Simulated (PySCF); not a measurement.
## Run report: CH3AlBF, geometry relaxation

- system: CH3AlBF
- method: RKS PBE0-D4/def2-TZVP, density fitting (PySCF 2.14.0)

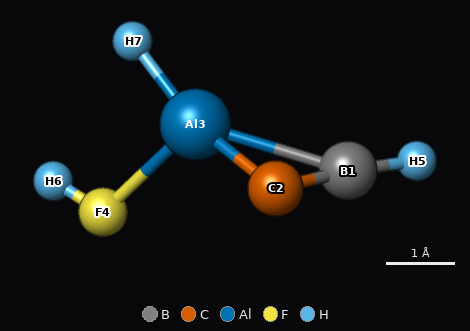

Figure 1. The structure as given in the input (ball-and-stick view, seen at a tilt; atoms are numbered from 1 in the order of the input). Sticks mark near contacts.

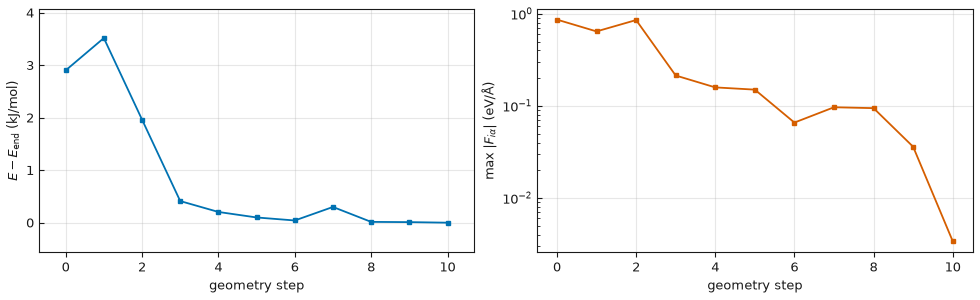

Figure 2. Progress of the relaxation, step by step (the first geometry is step 0 here and step 1 in the log).

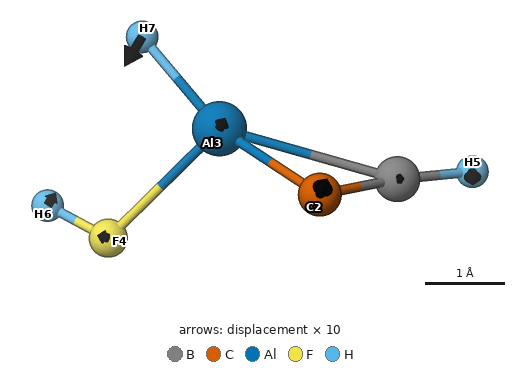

Figure 3. The starting structure with the displacements as black arrows, magnified 10 times (ball-and-stick view, seen at a tilt). The two geometries are laid on each other by the best rigid fit. The largest move after the best rigid fit is that of H7, 0.046 Å. Largest moves by element: H 0.046 Å, C 0.036 Å, Al 0.018 Å, F 0.016 Å, B 0.010 Å. Among the contacts that change: Al3–F4 2.120 → 2.146 Å, C2–Al3 1.800 → 1.779 Å, B1–H5 1.202 → 1.181 Å, B1–C2 1.388 → 1.368 Å. Among the angles that change: F4–Al3–H7 88.2° → 85.9°, C2–Al3–H7 159.0° → 161.1°. After 10 geometry steps the energy has fallen by 2.90 kJ/mol. Largest force component: 0.86 eV/Å at the start, 0.0034 eV/Å at the end. (Atoms are counted from 1 in the order of the input.)

The input that produced these results follows, with the program's output.

## The input
```python
import json, numpy as np
from pyscf import gto, scf, dft, mp, cc
EV, BOHR = 27.211386245988, 0.529177210903
mol = gto.M(atom="""
B -1.167808 1.083459 -0.126764
C 0.219652 1.078663 -0.102138
Al 0.355290 -0.705829 0.094678
F 1.097790 -1.590609 -1.682593
H -2.357274 1.250932 -0.161305
H 1.341565 -2.498512 -1.566533
H 0.552492 -2.120116 0.821934
""", basis="def2-tzvp", charge=0, spin=0, max_memory=4335, verbose=0)
def mean_field(mol, dm=None):
    mf = dft.RKS(mol, xc="pbe0").density_fit()
    mf.conv_tol = 1e-9; mf.grids.level = 4
    mf.kernel(dm0=dm)
    if not mf.converged: mf = mf.newton().run(mf.mo_coeff, mf.mo_occ)
    assert mf.converged
    return mf
def d4(mol):
    from pyscf.dispersion.dftd4 import DFTD4Dispersion
    real = gto.M(atom=[(mol.atom_pure_symbol(i), mol.atom_coord(i)) for i in range(7)], unit='B', charge=mol.charge, spin=None, basis='def2-svp', verbose=0)
    r = DFTD4Dispersion(real, xc="pbe0", atm=True).get_dispersion(grad=True); return r["energy"], r["gradient"]
def energy_and_gradient(mol, dm=None):
    mf = mean_field(mol, dm); e, g = d4(mol)
    return mf, (mf.e_tot + e) * EV, (mf.nuc_grad_method().kernel()[:7] + g) * EV / BOHR
out = {}
# rational-function steps on a BFGS-updated Hessian; the first Hessian (eV/A^2) comes from GFN2-xTB
H = np.load("h0.npy"); x = mol.atom_coords(unit="A").ravel(); dm = old = None; trust = 0.2; steps = []
for it in range(90):
    mol.set_geom_(x.reshape(-1, 3), unit="A"); mf, e, g = energy_and_gradient(mol, dm); g = g.ravel(); dm = mf.make_rdm1()
    print(f"relax step {it + 1}: E = {e:.6f} eV, largest force component {abs(g).max():.4f} eV/A", flush=True); steps.append([e, x.reshape(-1, 3).tolist(), (-g).reshape(-1, 3).tolist()])
    if abs(g).max() < 0.008: out['converged'] = True; break
    if old is not None:
        s, z = x - old[0], g - old[1]
        if s @ z > 1e-8: H = H + np.outer(z, z) / (s @ z) - np.outer(H @ s, H @ s) / (s @ H @ s)
        trust = max(0.03, trust / 2) if e > old[2] + 1e-4 else min(0.35, trust * 1.3)
    w, V = np.linalg.eigh(H); w = np.maximum(abs(w), 0.08); f = V.T @ g; M = np.diag(np.append(w, 0.0)); M[-1, :-1] = M[:-1, -1] = f
    dx = V @ (-f / (w - np.linalg.eigvalsh(M)[0])); big = np.linalg.norm(dx.reshape(-1, 3), axis=1).max(); dx *= min(1, trust / big)
    old = (x, g, e); x = x + dx
out.update(energy=e, forces=steps[-1][2], positions=steps[-1][1], steps=steps)
out['s2'] = mf.spin_square()[0]; out['nelec'] = mol.nelec
print(f"Total energy {out['energy']:.6f} eV, <S^2> {out['s2']:.4f}")
json.dump(out, open("out.json", "w"), default=float)
```

Launch command:
```bash
OMP_NUM_THREADS=2 python run.py
```

## Output
```
relax step 1: E = -11067.043042 eV, largest force component 0.8644 eV/A
relax step 2: E = -11067.036658 eV, largest force component 0.6434 eV/A
relax step 3: E = -11067.052751 eV, largest force component 0.8548 eV/A
relax step 4: E = -11067.068844 eV, largest force component 0.2138 eV/A
relax step 5: E = -11067.070996 eV, largest force component 0.1588 eV/A
relax step 6: E = -11067.072083 eV, largest force component 0.1501 eV/A
relax step 7: E = -11067.072679 eV, largest force component 0.0659 eV/A
relax step 8: E = -11067.070009 eV, largest force component 0.0966 eV/A
relax step 9: E = -11067.072957 eV, largest force component 0.0945 eV/A
relax step 10: E = -11067.073004 eV, largest force component 0.0360 eV/A
relax step 11: E = -11067.073114 eV, largest force component 0.0034 eV/A
Total energy -11067.073114 eV, <S^2> 0.0000
```

## Trajectory as extended XYZ (Å, eV, eV/Å), 11 frames, from step=1 to step=11
```
7
Properties=species:S:1:pos:R:3:forces:R:3 step=1 energy=-11067.04304
B    -1.1678    1.0835   -0.1268    0.4147   0.0443   0.0047
C     0.2197    1.0787   -0.1021   -0.8644  -0.4029   0.0124
Al    0.3553   -0.7058    0.0947   -0.0404   0.2695   0.1182
F     1.0978   -1.5906   -1.6826    0.2232  -0.8236   0.1140
H    -2.3573    1.2509   -0.1613    0.4831  -0.0525   0.0090
H     1.3416   -2.4985   -1.5665   -0.2190   0.7947  -0.0967
H     0.5525   -2.1201    0.8219    0.0030   0.1701  -0.1619
7
Properties=species:S:1:pos:R:3:forces:R:3 step=2 energy=-11067.03666
B    -1.2430    1.1641   -0.1301    0.6434  -0.3876   0.0536
C     0.1168    0.9959   -0.0930   -0.2242  -0.1196   0.0249
Al    0.4114   -0.7494    0.1437   -0.3037   0.4413  -0.1128
F     1.1518   -1.6244   -1.6600    0.0155  -0.0128  -0.0574
H    -2.3914    1.3984   -0.1819   -0.1682   0.0981  -0.0103
H     1.3423   -2.5350   -1.6188   -0.0049   0.0387   0.0373
H     0.6549   -2.1544    0.8149    0.0423  -0.0586   0.0640
7
Properties=species:S:1:pos:R:3:forces:R:3 step=3 energy=-11067.05275
B    -1.1963    1.0987   -0.1233    0.0755  -0.0897  -0.0053
C     0.1595    1.0269   -0.1087    0.4748   0.0499   0.0269
Al    0.3570   -0.7194    0.1369   -0.0753   0.1890  -0.1312
F     1.1151   -1.6136   -1.6648   -0.2093   0.8548  -0.1405
H    -2.3366    1.3156   -0.1697   -0.5101   0.0716  -0.0035
H     1.3448   -2.4965   -1.5896    0.2171  -0.8485   0.0980
H     0.6001   -2.1182    0.7924    0.0275  -0.2276   0.1554
7
Properties=species:S:1:pos:R:3:forces:R:3 step=4 energy=-11067.06884
B    -1.1485    1.0821   -0.1077   -0.2138   0.1664  -0.0207
C     0.2187    1.0500   -0.0736    0.0030  -0.0018   0.0052
Al    0.3253   -0.7162    0.1123    0.1319  -0.1414   0.0466
F     1.1180   -1.5845   -1.6896    0.0171  -0.2138   0.0307
H    -2.3147    1.2992   -0.1547    0.1301  -0.0687   0.0072
H     1.3066   -2.4943   -1.5923   -0.0307   0.2006  -0.0152
H     0.5386   -2.1454    0.7776   -0.0372   0.0584  -0.0539
7
Properties=species:S:1:pos:R:3:forces:R:3 step=5 energy=-11067.07100
B    -1.1663    1.1073   -0.1085    0.0041  -0.0238   0.0237
C     0.2000    1.0418   -0.0608   -0.0559   0.0239  -0.0234
Al    0.3432   -0.7235    0.1040   -0.0284  -0.0297   0.0254
F     1.0699   -1.6165   -1.7105    0.0746  -0.1523   0.0455
H    -2.3307    1.3179   -0.1532    0.0774  -0.0135  -0.0102
H     1.3715   -2.4890   -1.5686   -0.0787   0.1588  -0.0316
H     0.5597   -2.1499    0.7674    0.0069   0.0362  -0.0297
7
Properties=species:S:1:pos:R:3:forces:R:3 step=6 energy=-11067.07208
B    -1.1641    1.1016   -0.1055    0.0724  -0.0540  -0.0039
C     0.2013    1.0437   -0.0746    0.0273   0.0217   0.0091
Al    0.3555   -0.7179    0.1153   -0.0386   0.0376  -0.0197
F     1.1167   -1.5963   -1.6867   -0.0303   0.1501  -0.0391
H    -2.3248    1.2981   -0.1525   -0.0728   0.0219   0.0015
H     1.3126   -2.4986   -1.5946    0.0332  -0.1469   0.0278
H     0.5513   -2.1463    0.7653    0.0090  -0.0307   0.0240
7
Properties=species:S:1:pos:R:3:forces:R:3 step=7 energy=-11067.07268
B    -1.1537    1.0954   -0.1053    0.0095   0.0042  -0.0020
C     0.2126    1.0469   -0.0683    0.0067  -0.0031   0.0094
Al    0.3470   -0.7188    0.1077    0.0060   0.0176  -0.0100
F     1.1268   -1.5877   -1.6951   -0.0068  -0.0659   0.0322
H    -2.3162    1.2946   -0.1531   -0.0207   0.0020  -0.0008
H     1.2996   -2.4957   -1.5774    0.0035   0.0496  -0.0172
H     0.5348   -2.1532    0.7550    0.0022  -0.0048  -0.0118
7
Properties=species:S:1:pos:R:3:forces:R:3 step=8 energy=-11067.07001
B    -1.1434    1.0897   -0.1085   -0.0354   0.0966   0.0366
C     0.2237    1.0638   -0.0305   -0.0610  -0.0600  -0.0451
Al    0.3412   -0.7087    0.1070    0.0440  -0.0670   0.0544
F     1.0991   -1.6041   -1.6893    0.0161   0.0188  -0.0712
H    -2.3095    1.2869   -0.1660    0.0642  -0.0305  -0.0226
H     1.3166   -2.5056   -1.6070   -0.0196   0.0284   0.0406
H     0.5267   -2.1446    0.7536   -0.0082   0.0133   0.0070
7
Properties=species:S:1:pos:R:3:forces:R:3 step=9 energy=-11067.07296
B    -1.1519    1.0992   -0.1036   -0.0223   0.0011  -0.0066
C     0.2144    1.0446   -0.0628   -0.0086   0.0049   0.0061
Al    0.3442   -0.7217    0.1090    0.0050  -0.0145   0.0027
F     1.1009   -1.5976   -1.6986   -0.0202   0.0923  -0.0150
H    -2.3155    1.3018   -0.1554    0.0284  -0.0034   0.0034
H     1.3214   -2.4926   -1.5828    0.0199  -0.0945   0.0126
H     0.5413   -2.1573    0.7533   -0.0020   0.0139  -0.0036
7
Properties=species:S:1:pos:R:3:forces:R:3 step=10 energy=-11067.07300
B    -1.1554    1.0977   -0.1066    0.0174  -0.0082   0.0084
C     0.2102    1.0469   -0.0611    0.0220  -0.0014  -0.0048
Al    0.3514   -0.7189    0.1051   -0.0110   0.0222  -0.0037
F     1.1101   -1.5989   -1.6993    0.0034  -0.0347   0.0078
H    -2.3172    1.2978   -0.1560   -0.0311   0.0037  -0.0065
H     1.3102   -2.5009   -1.5808   -0.0054   0.0360  -0.0048
H     0.5477   -2.1503    0.7534    0.0050  -0.0180   0.0031
7
Properties=species:S:1:pos:R:3:forces:R:3 step=11 energy=-11067.07311
B    -1.1519    1.0965   -0.1066    0.0034   0.0016   0.0015
C     0.2142    1.0463   -0.0612   -0.0008  -0.0004   0.0012
Al    0.3483   -0.7201    0.1075    0.0007   0.0000  -0.0019
F     1.1024   -1.5982   -1.7000   -0.0003   0.0008   0.0002
H    -2.3147    1.2967   -0.1590   -0.0034  -0.0002  -0.0019
H     1.3149   -2.4966   -1.5820   -0.0007  -0.0014   0.0001
H     0.5457   -2.1540    0.7528    0.0013  -0.0006   0.0004
```

## Summary

| quantity | value |
| --- | --- |
| outcome | converged |
| total energy | −11067.0731 eV |
| largest force (length of the vector) at the end | 0.004 eV/Å |
| hardware | 2 threads of Arm Neoverse V1, 23 GiB of memory available, shared host |
| wall time | 2.4 min (CPU time 4.6 min) |
| peak memory | 1.4 GiB |
